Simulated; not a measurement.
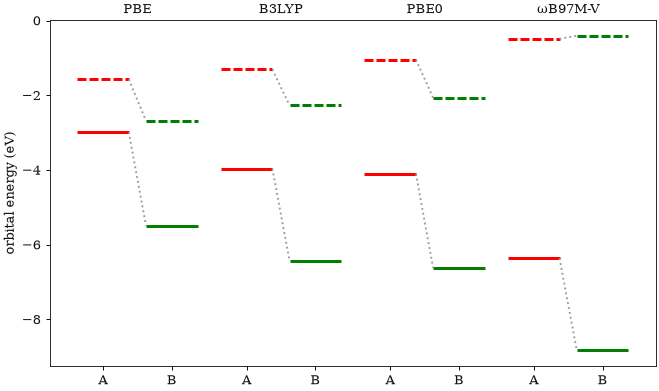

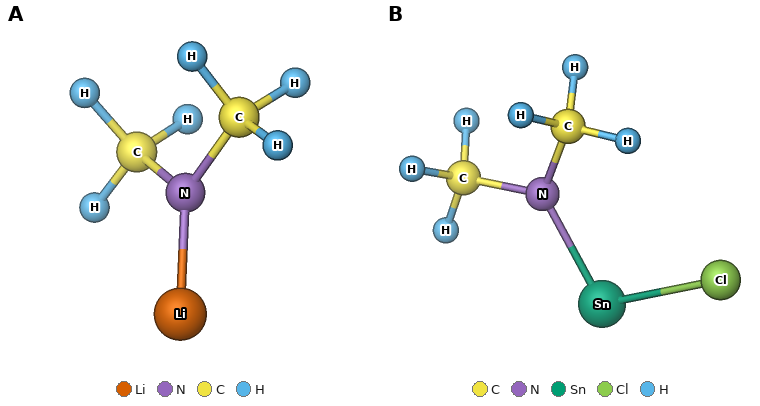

One change: A, C₂H₆LiN (SMILES [Li][N](C)C), becomes B, C₂H₆ClNSn (SMILES C[N](C)[Sn][Cl]). Li on N is replaced by SnCl (bound through Sn). HOMO (solid) and LUMO (dashed) computed in def2-TZVPP at PBE0-D4/def2-TZVP geometries, both minima by their frequencies, gas phase.

Question: What does the change do to HOMO and LUMO?

Answer: PBE: the HOMO falls by 2.50 eV, the LUMO falls by 1.11 eV, and the separation goes from 1.42 to 2.81 eV. B3LYP: the HOMO falls by 2.47 eV, the LUMO falls by 0.96 eV, and the separation goes from 2.66 to 4.16 eV. PBE0: the HOMO falls by 2.53 eV, the LUMO falls by 1.02 eV, and the separation goes from 3.05 to 4.56 eV. ωB97M-V: the HOMO falls by 2.46 eV, the LUMO rises by 0.08 eV, and the separation goes from 5.87 to 8.42 eV.

Question: Do the functionals agree on the effect?

Answer: Not on every direction; the HOMO shift lies between −2.53 and −2.46 eV and the LUMO shift between −1.11 and 0.08 eV, while the separations themselves differ by up to 5.6 eV between functionals.

Known limits of this run: core potentials past krypton; spin-orbit coupling is left out, and with Sn it can shift these values; one conformer of each flexible molecule.
